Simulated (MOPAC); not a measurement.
**Geometry relaxation, with input and output: C₂F₄ (charge +1) (part 1 of 2)**

C₂F₄, charge +1, multiplicity 2, computed with PM6-D3H4, unrestricted, dispersion D3H4 (MOPAC 23.2.5).

The geometry was optimised with PM6-D3H4.

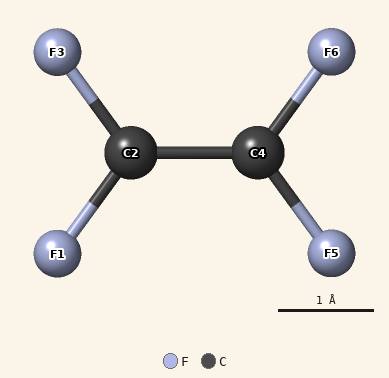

Fig. 1: The structure as given in the input (ball-and-stick view, seen on its broad side; atoms are numbered from 1 in the order of the input). Bond lengths as drawn: C–C 1.34 Å and C–F 1.32 Å.

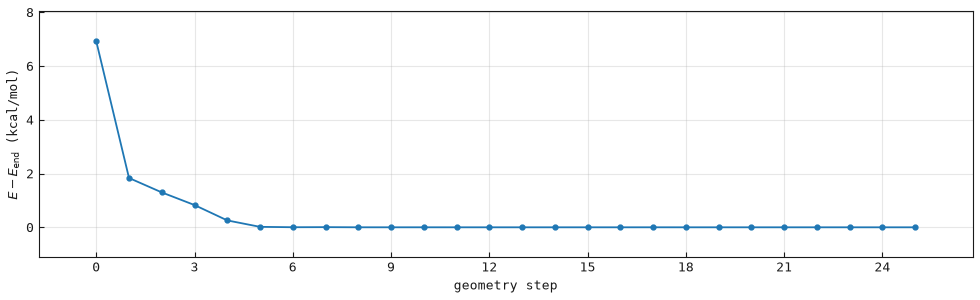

Fig. 2: Progress of the relaxation, step by step (steps are counted from 0).

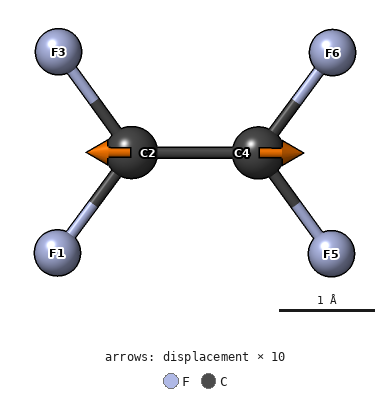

Fig. 3: The starting structure with the displacements as orange arrows, magnified 10 times (ball-and-stick view, seen at a tilt). The two geometries are laid on each other by the best rigid fit. The energy falls by 6.92 kcal/mol in 25 geometry steps. The largest force component goes from 6.3 to 0.00098 eV/Å. The largest moves after the best rigid fit, 0.049 Å, are those of C2 and C4. Largest moves by element: C 0.049 Å, F 0.004 Å. Among the contacts that change: C2–C4 1.335 → 1.434 Å, C2–F3 1.317 → 1.289 Å. Among the angles that change: F1–C2–F3 107.9° → 111.8°. (Atoms are counted from 1 in the order of the input.)

The input and output of the run follow.

**Input file (input.mop)**
```
PM6-D3H4 DISP CHARGE=1 CYCLES=300 GNORM=0.05 AUX(PRECISION=9) THREADS=1
C2F4 optimise

F      1.178130 +1    -1.189766 +1    -0.697907 +1
C      0.213112 +1    -0.646042 +1     0.014414 +1
F     -0.286562 +1    -1.578360 +1     0.798895 +1
C     -0.188020 +1     0.626049 +1    -0.047935 +1
F      0.311546 +1     1.558260 +1    -0.832612 +1
F     -1.152974 +1     1.169887 +1     0.664396 +1
```

Launch command:
```bash
mopac input.mop
```

**The program's output**
```
MOPAC v23.2.5
PM6-D3H4 CALCULATION RESULTS

 *  PM6-D3H4   - CORRECT DISPERSION AND HYDROGEN BOND TERMS USING THE D3H4 METHOD
 *
 *
 *
 *                 CHARGE ON SYSTEM = +1
 *
 *
 *
 *  THREADS=1  - MULTI-THREADING NOT USED
 *  CYCLES=    - DO A MAXIMUM OF 300 STEPS
 *  GNORM      - EXIT WHEN GRADIENT NORM DROPS BELOW 0.050
 *  AUX        - OUTPUT AUXILIARY INFORMATION
 *  DISP       - PRINT DISPERSION AND HYDROGEN BOND ENERGIES
PM6-D3H4 DISP CHARGE=1 CYCLES=300 GNORM=0.05 AUX(PRECISION=9) THREADS=1
 C2F4 optimise

   ATOM   CHEMICAL          X               Y               Z
  NUMBER   SYMBOL      (ANGSTROMS)     (ANGSTROMS)     (ANGSTROMS)

     1       F          1.17813000  *  -1.18976600  *  -0.69790700  *
     2       C          0.21311200  *  -0.64604200  *   0.01441400  *
     3       F         -0.28656200  *  -1.57836000  *   0.79889500  *
     4       C         -0.18802000  *   0.62604900  *  -0.04793500  *
     5       F          0.31154600  *   1.55826000  *  -0.83261200  *
     6       F         -1.15297400  *   1.16988700  *   0.66439600  *

          CARTESIAN COORDINATES

    NO.       ATOM           X           Y           Z

     1         F          1.1781     -1.1898     -0.6979
     2         C          0.2131     -0.6460      0.0144
     3         F         -0.2866     -1.5784      0.7989
     4         C         -0.1880      0.6260     -0.0479
     5         F          0.3115      1.5583     -0.8326
     6         F         -1.1530      1.1699      0.6644

           Empirical Formula: C2 F4  =     6 atoms

      MOLECULAR POINT GROUP   :   D2h

          UHF CALCULATION, NO. OF ALPHA ELECTRONS =   18
                           NO. OF BETA  ELECTRONS =   17

          Geometry optimization using EF

          DIAGONAL MATRIX USED AS START HESSIAN

 CYCLE:     1 TIME:   0.004 TIME LEFT:  2.00D  GRAD.:   219.198 HEAT:  76.94487
 CYCLE:     2 TIME:   0.000 TIME LEFT:  2.00D  GRAD.:   101.637 HEAT:  71.85525
 CYCLE:     3 TIME:   0.000 TIME LEFT:  2.00D  GRAD.:    65.552 HEAT:  71.31934
 CYCLE:     4 TIME:   0.004 TIME LEFT:  2.00D  GRAD.:    57.985 HEAT:  70.84867
 CYCLE:     5 TIME:   0.000 TIME LEFT:  2.00D  GRAD.:    23.588 HEAT:  70.27673
 CYCLE:     6 TIME:   0.000 TIME LEFT:  2.00D  GRAD.:     7.041 HEAT:  70.03731
 CYCLE:     7 TIME:   0.004 TIME LEFT:  2.00D  GRAD.:     2.941 HEAT:  70.02305
 CYCLE:     8 TIME:   0.000 TIME LEFT:  2.00D  GRAD.:     5.246 HEAT:  70.02629
 CYCLE:     9 TIME:   0.000 TIME LEFT:  2.00D  GRAD.:     0.814 HEAT:  70.02069
 CYCLE:    10 TIME:   0.000 TIME LEFT:  2.00D  GRAD.:     0.561 HEAT:  70.02044
 CYCLE:    11 TIME:   0.004 TIME LEFT:  2.00D  GRAD.:     1.410 HEAT:  70.02067
 CYCLE:    12 TIME:   0.000 TIME LEFT:  2.00D  GRAD.:     0.096 HEAT:  70.02023
 CYCLE:    13 TIME:   0.000 TIME LEFT:  2.00D  GRAD.:     0.060 HEAT:  70.02022
 CYCLE:    14 TIME:   0.000 TIME LEFT:  2.00D  GRAD.:     0.055 HEAT:  70.02022
 CYCLE:    15 TIME:   0.004 TIME LEFT:  2.00D  GRAD.:     0.053 HEAT:  70.02022
 CYCLE:    16 TIME:   0.000 TIME LEFT:  2.00D  GRAD.:     0.052 HEAT:  70.02022
 CYCLE:    17 TIME:   0.000 TIME LEFT:  2.00D  GRAD.:     0.053 HEAT:  70.02022
 CYCLE:    18 TIME:   0.000 TIME LEFT:  2.00D  GRAD.:     0.294 HEAT:  70.02075
 CYCLE:    19 TIME:   0.000 TIME LEFT:  2.00D  GRAD.:     0.055 HEAT:  70.02022
 CYCLE:    20 TIME:   0.004 TIME LEFT:  2.00D  GRAD.:     0.064 HEAT:  70.02025
 CYCLE:    21 TIME:   0.000 TIME LEFT:  2.00D  GRAD.:     0.054 HEAT:  70.02024
 CYCLE:    22 TIME:   0.000 TIME LEFT:  2.00D  GRAD.:     0.050 HEAT:  70.02024
 CYCLE:    23 TIME:   0.000 TIME LEFT:  2.00D  GRAD.:     0.051 HEAT:  70.02024
 CYCLE:    24 TIME:   0.000 TIME LEFT:  2.00D  GRAD.:     0.053 HEAT:  70.02024
 CYCLE:    25 TIME:   0.004 TIME LEFT:  2.00D  GRAD.:     0.052 HEAT:  70.02024
 CYCLE:    26 TIME:   0.000 TIME LEFT:  2.00D  GRAD.:     0.050 HEAT:  70.02024

     GRADIENT =  0.04988 IS LESS THAN CUTOFF =  0.05000

 -------------------------------------------------------------------------------
 PM6-D3H4 DISP CHARGE=1 CYCLES=300 GNORM=0.05 AUX(PRECISION=9) THREADS=1
 C2F4 optimise

     GEOMETRY OPTIMISED USING EIGENVECTOR FOLLOWING (EF).
     SCF FIELD WAS ACHIEVED

                              PM6-D3H4 CALCULATION

          FINAL HEAT OF FORMATION =         70.02024 KCAL/MOL =     292.96468 KJ/MOL

          TOTAL ENERGY            =     -48844.21864 KCAL/MOL = ELECTRONIC ENERGY + CORE-CORE REPULSION
          ENERGY OF ATOMS         =      48914.44452 KCAL/MOL
                              SUM =         70.22589 KCAL/MOL
          DISPERSION ENERGY       =         -0.20565 KCAL/MOL
                              SUM =         70.02024 KCAL/MOL = FINAL HEAT OF FORMATION

          TOTAL ENERGY            =      -2118.08579 EV
          ELECTRONIC ENERGY       =      -5248.49552 EV
          CORE-CORE REPULSION     =       3130.40973 EV
          COSMO AREA              =        102.27 SQUARE ANGSTROMS
          COSMO VOLUME            =         85.27 CUBIC ANGSTROMS

          GRADIENT NORM           =          0.04988          =       0.02036 PER ATOM
          IONIZATION POTENTIAL    =         17.837264 EV
          ALPHA SOMO LUMO (EV)    =        -17.837 -8.435
          BETA  SOMO LUMO (EV)    =        -21.864 -9.737
          NO. OF ALPHA ELECTRONS  =         18
          NO. OF BETA  ELECTRONS  =         17
          MOLECULAR WEIGHT        =        100.0156         POINT GROUP:  D2h

          MOLECULAR DIMENSIONS (Angstroms)

            Atom       Atom       Distance
            F     6    F     1     3.58468
            F     5    F     3     3.42979
            F     6    F     3     0.00184

          SCF CALCULATIONS        =         30

          WALL-CLOCK TIME         =      0.031 SECONDS
          COMPUTATION TIME        =      0.031 SECONDS

   ATOM   CHEMICAL          X               Y               Z
  NUMBER   SYMBOL      (ANGSTROMS)     (ANGSTROMS)     (ANGSTROMS)

     1       F          1.17955064  *  -1.18663687  *  -0.69910664  *
     2       C          0.22781293  *  -0.69284036  *   0.01678419  *
     3       F         -0.28940031  *  -1.57676788  *   0.79982481  *
     4       C         -0.20270917  *   0.67293686  *  -0.04999135  *
     5       F          0.31341259  *   1.55591316  *  -0.83489721  *
     6       F         -1.15343227  *   1.16744143  *   0.66670150  *

                             CARTESIAN COORDINATES

   1    F        1.179550638    -1.186636874    -0.699106640
   2    C        0.227812932    -0.692840359     0.016784188
   3    F       -0.289400308    -1.576767875     0.799824809
   4    C       -0.202709168     0.672936864    -0.049991347
   5    F        0.313412588     1.555913156    -0.834897207
   6    F       -1.153432272     1.167441427     0.666701497

           Empirical Formula: C2 F4  =     6 atoms

      MOLECULAR POINT GROUP   :   D2h

          ALPHA EIGENVALUES
 -51.17879 -51.06374 -50.82940 -50.80284 -34.74260 -29.77188 -26.95093 -26.70687
 -25.97259 -24.92540 -24.88054 -24.23183 -23.64110 -23.59719 -23.18199 -22.95396
 -21.89870 -17.83726  -8.43481  -6.64739  -5.15662  -4.56884  -4.23987  -3.67506

           BETA EIGENVALUES
 -51.08616 -50.97335 -50.73781 -50.71232 -34.36595 -29.65225 -26.88594 -26.63932
 -25.61023 -24.93202 -24.77950 -24.28966 -23.47388 -23.44105 -23.22895 -22.98871
 -21.86407  -9.73706  -6.86744  -6.55961  -5.01913  -4.40110  -4.09025  -3.50532

              NET ATOMIC CHARGES AND DIPOLE CONTRIBUTIONS

  ATOM NO.   TYPE          CHARGE      No. of ELECS.   s-Pop       p-Pop
    1          F           0.068615        6.9314     1.96976     4.96163
    2          C           0.362721        3.6373     1.19119     2.44608
    3          F           0.068661        6.9313     1.96975     4.96159
    4          C           0.362707        3.6373     1.19119     2.44610
    5          F           0.068619        6.9314     1.96976     4.96162
    6          F           0.068676        6.9313     1.96976     4.96157
 DIPOLE           X         Y         Z       TOTAL
 POINT-CHG.    -0.000     0.000     0.001     0.001
 HYBRID         0.000    -0.000     0.000     0.000
 SUM           -0.000     0.000     0.001     0.001

          ATOMIC ORBITAL ELECTRON POPULATIONS

     Atom    s        px        py        pz
    1  F   1.96976   1.46257   1.83063   1.66843
    2  C   1.19119   0.79392   0.87094   0.78123
    3  F   1.96975   1.80322   1.54367   1.61470
    4  C   1.19119   0.79364   0.87088   0.78158
    5  F   1.96976   1.80375   1.54467   1.61321
    6  F   1.96976   1.46345   1.83020   1.66792

                    (SZ)    =    0.500000
                    (S**2)  =    0.751020

          ATOMIC ORBITAL SPIN POPULATIONS

    Atom   Total    s     px     py     pz
         Atomic
    1  F  0.0365  0.001  0.014  0.000  0.021
    2  C  0.4270  0.007  0.181  0.030  0.208
    3  F  0.0365  0.001  0.020 -0.005  0.020
    4  C  0.4270  0.007  0.182  0.030  0.208
    5  F  0.0365  0.001  0.020 -0.004  0.020
    6  F  0.0365  0.001  0.014  0.000  0.021

 *                    *
 * JOB ENDED NORMALLY *
 *                    *

 TOTAL JOB TIME:             0.04 SECONDS

 == MOPAC DONE ==
```

**Trajectory as extended XYZ (Å, eV, eV/Å), 26 frames, from step=0 to step=25**
```
6
Properties=species:S:1:pos:R:3:forces:R:3 step=0 energy=3.33664
F     1.1781   -1.1898   -0.6979   -0.7294   0.5049   0.5085
C     0.2131   -0.6460    0.0144    1.9709  -6.2528   0.3070
F    -0.2866   -1.5784    0.7989    0.3248   0.7849  -0.5723
C    -0.1880    0.6260   -0.0479   -1.9718   6.2535  -0.3047
F     0.3115    1.5583   -0.8326   -0.3241  -0.7851   0.5699
F    -1.1530    1.1699    0.6644    0.7296  -0.5053  -0.5085
6
Properties=species:S:1:pos:R:3:forces:R:3 step=1 energy=3.11594
F     1.1713   -1.1843   -0.6929    0.8125  -0.3689  -0.6274
C     0.2303   -0.7128    0.0182   -0.5627   2.4847  -0.3239
F    -0.2826   -1.5698    0.7928   -0.6015  -0.9020   0.8678
C    -0.2053    0.6928   -0.0517    0.5638  -2.4832   0.3256
F     0.3076    1.5497   -0.8266    0.6011   0.9001  -0.8703
F    -1.1462    1.1644    0.6594   -0.8132   0.3694   0.6282
6
Properties=species:S:1:pos:R:3:forces:R:3 step=2 energy=3.09270
F     1.1854   -1.1875   -0.7020    0.0756  -0.1102  -0.0677
C     0.2309   -0.7046    0.0013   -0.9880   0.2899   1.0255
F    -0.2964   -1.5936    0.8165    0.5876   0.8517  -0.8994
C    -0.2059    0.6847   -0.0345    0.9940  -0.2859  -1.0332
F     0.3214    1.5734   -0.8506   -0.5916  -0.8580   0.9052
F    -1.1602    1.1676    0.6686   -0.0777   0.1125   0.0696
6
Properties=species:S:1:pos:R:3:forces:R:3 step=3 energy=3.07229
F     1.1899   -1.1917   -0.7083   -0.9187   0.3916   0.7237
C     0.2190   -0.6932    0.0264    0.9366  -0.4588  -0.7099
F    -0.2918   -1.5834    0.8052    0.0777   0.1275  -0.1188
C    -0.1938    0.6734   -0.0598   -0.9419   0.4549   0.7171
F     0.3168    1.5631   -0.8391   -0.0757  -0.1230   0.1138
F    -1.1648    1.1719    0.6749    0.9221  -0.3923  -0.7260
6
Properties=species:S:1:pos:R:3:forces:R:3 step=4 energy=3.04749
F     1.1739   -1.1865   -0.6930    0.3475  -0.1001  -0.3184
C     0.2230   -0.6892    0.0098    0.0753  -0.1160   0.1029
F    -0.2827   -1.5690    0.7940   -0.2561  -0.3146   0.3129
C    -0.1979    0.6693   -0.0431   -0.0713   0.1186  -0.1069
F     0.3077    1.5488   -0.8280    0.2534   0.3101  -0.3106
F    -1.1488    1.1666    0.6595   -0.3488   0.1020   0.3201
```
